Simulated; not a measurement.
**Ta2AlN3: from a guess to a relaxed structure**

Where does this trial cell of Ta2AlN3 go when cell and atoms are let free?

Program: an electronic-structure code. Level of theory: DFT PBE, scalar-relativistic, plane waves, PAW. These are calculated values, not measurements.

## 1. The structure to begin with

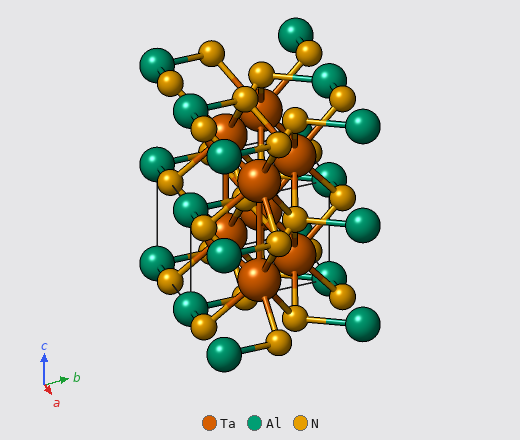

The starting structure, seen slightly off an axis (tantalum orange, aluminium teal, nitrogen amber). 2×1×2 cells are drawn. Atoms on the faces are drawn again on the opposite ones.

As a file:

```cif
data_structure
_symmetry_space_group_name_H-M 'P-62m'
_symmetry_Int_Tables_number 189
_cell_length_a 5.4833
_cell_length_b 5.4833
_cell_length_c 3.0720
_cell_angle_alpha 90.000
_cell_angle_beta 90.000
_cell_angle_gamma 120.000
_cell_volume 79.99
loop_
_atom_site_label
_atom_site_type_symbol
_atom_site_symmetry_multiplicity
_atom_site_Wyckoff_symbol
_atom_site_fract_x
_atom_site_fract_y
_atom_site_fract_z
_atom_site_occupancy
Ta1 Ta 2 d 0.33333 0.66667 0.50000 1
Al1 Al 1 a 0.00000 0.00000 0.00000 1
N1 N 3 f 0.39285 0.00000 0.00000 1
```

The start is an ordering of an alloy on its end members' structure types: elements ordered on the sites of the TaN type, Ta/Al on Ta (P-62m, No. 189).

## 2. The guess as it stands, on a coarse mesh

Input file input.yaml:

```yaml
crystal:
  lattice:
    - [5.48333461, 0.0, 0.0]
    - [-2.7416673, 4.74870707, 0.0]
    - [0.0, 0.0, 3.07197595]
  atoms:
    - { symbol: Ta, position: [0.33333333, 0.66666667, 0.5] }
    - { symbol: Ta, position: [0.66666667, 0.33333333, 0.5] }
    - { symbol: Al, position: [0.0, 0.0, 0.0] }
    - { symbol: "N", position: [0.39285001, 0.0, 0.0] }
    - { symbol: "N", position: [0.60714999, 0.60714999, 0.0] }
    - { symbol: "N", position: [0.0, 0.39285001, 0.0] }
basis:
  ecutwfc: 420
kpoints:
  mp_grid: { grid: [6, 6, 6] }
hamiltonian:
  xc: pbe
scf:
  occupations: { method: gaussian, width: 0.1 }
  lower_state_search: "off"
output:
  forces: true
  stress: true
  eigenvalues: true
```

The run is started by

```console
dft run input.yaml --threads 1 --pin off --max-ram 2560MiB --backend cpu --events-out ev --progress --plain --runs-dir out
```

What it wrote, shortened:

```text
[...]
SCF converged after 6 iterations
Free energy (F): -21557.565919 eV
[...]
E sigma→0 (E₀):  -21557.557458 eV
Entropy (-TS):   -0.016921 eV (-2.820 meV/atom)
Fermi energy:    13.153526 eV
[...]
--- Forces (eV/Å), atoms counted from 1 ---
  atom   1  Ta    -0.00000000    -0.00000000     0.00000000
  atom   2  Ta    -0.00000000     0.00000000     0.00000000
  atom   3  Al    -0.00000000     0.00000000     0.00000000
  atom   4  N     -0.47218249     0.00000000     0.00000000
  atom   5  N      0.23609125     0.40892203     0.00000000
  atom   6  N      0.23609125    -0.40892203     0.00000000
[...]
--- Stress (GPa, compression-positive) ---
      -29.515181      -0.000000       0.000000
       -0.000000     -29.515181       0.000000
        0.000000       0.000000     -34.361002
  P = ⅓ Tr σ = -31.1305 GPa (-311.305 kbar)
--- Band table (eV; the first three rows and the last of 28) ---
  k-point 0: bands = ["-56.2701", "-56.2499", "-22.8350", "-22.8350", "-22.6080", "-22.6080", "-22.4910", "-22.4380", "-3.3967", "-1.3962", "-1.3962", "5.4429", "6.7553", "7.1599", "7.1599", "8.8351", "8.8351", "9.9509", "9.9509", "10.5671", "11.0551", "12.2823", "13.9617", "13.9617", [...]
[...]
```

Wall time 2.4 s (1 thread of Intel Xeon 6975P-C (Granite Rapids), shared host); peak memory 0.37 GiB.

From the probe: pressure -31.1 GPa, largest force 0.47 eV/Å, gap on this mesh none (metal). A cheap, loose relaxation comes first.

## 3. Spin check on a coarse mesh

input.yaml, as its differences from that of step 2:

```diff
@@ -6,4 +6,4 @@
   atoms:
-    - { symbol: Ta, position: [0.33333333, 0.66666667, 0.5] }
-    - { symbol: Ta, position: [0.66666667, 0.33333333, 0.5] }
+    - { symbol: Ta, position: [0.33333333, 0.66666667, 0.5], spin: 1.0 }
+    - { symbol: Ta, position: [0.66666667, 0.33333333, 0.5], spin: 1.0 }
     - { symbol: Al, position: [0.0, 0.0, 0.0] }
@@ -25 +25,4 @@
   eigenvalues: true
+  populations: true
+magnetization:
+  spin_polarized: true
```

The run is started by

```console
dft run input.yaml --threads 1 --pin off --max-ram 2560MiB --backend cpu --events-out ev --progress --plain --runs-dir out
```

What it wrote, shortened:

```text
[...]
SCF converged after 17 iterations
Magnetization: 0.0000 μB (22.0000 up, 22.0000 down)
Absolute magnetization: 0.0000 μB (∫|ρ↑−ρ↓|, with the PAW one-centre terms)
Spin contamination: 0.0000 ħ² per cell (⟨S²⟩ above its minimum at these occupations)
[...]
        0.000000       0.000000     -34.361372
  P = ⅓ Tr σ = -31.1306 GPa (-311.306 kbar)
--- Band table (eV; the first three rows and the last of 56) ---
[...]
--- Löwdin populations: 6 sites ---
  site symbol       q [e]    m [muB]
     0     Ta     11.9203     0.0000
     1     Ta     11.9203     0.0000
     2     Al      2.5984     0.0000
     3      N      5.7588    -0.0000
     4      N      5.7588    -0.0000
     5      N      5.7588    -0.0000
  spilling = 0.006468 (of n_electrons = 44.000000)
```

It took 12 s on 1 thread of Intel Xeon 6975P-C (Granite Rapids), shared host; peak memory 0.42 GiB.

Site by site:

```csv
atom,Löwdin electrons
Ta1,11.92
Ta2,11.92
Al3,2.60
N4,5.76
N5,5.76
N6,5.76
```

The Löwdin counts miss 0.28 of the 44 electrons, which the atomic orbitals do not span, so they are no charges.

The same cell is solved with trial moments on Ta. The largest site moment that stays is 0.00 μB and the cell's total 0.00 μB. The workflow keeps spin only above 0.25 μB on a site, so the next run goes without spin.

[end of part 1 of 3]
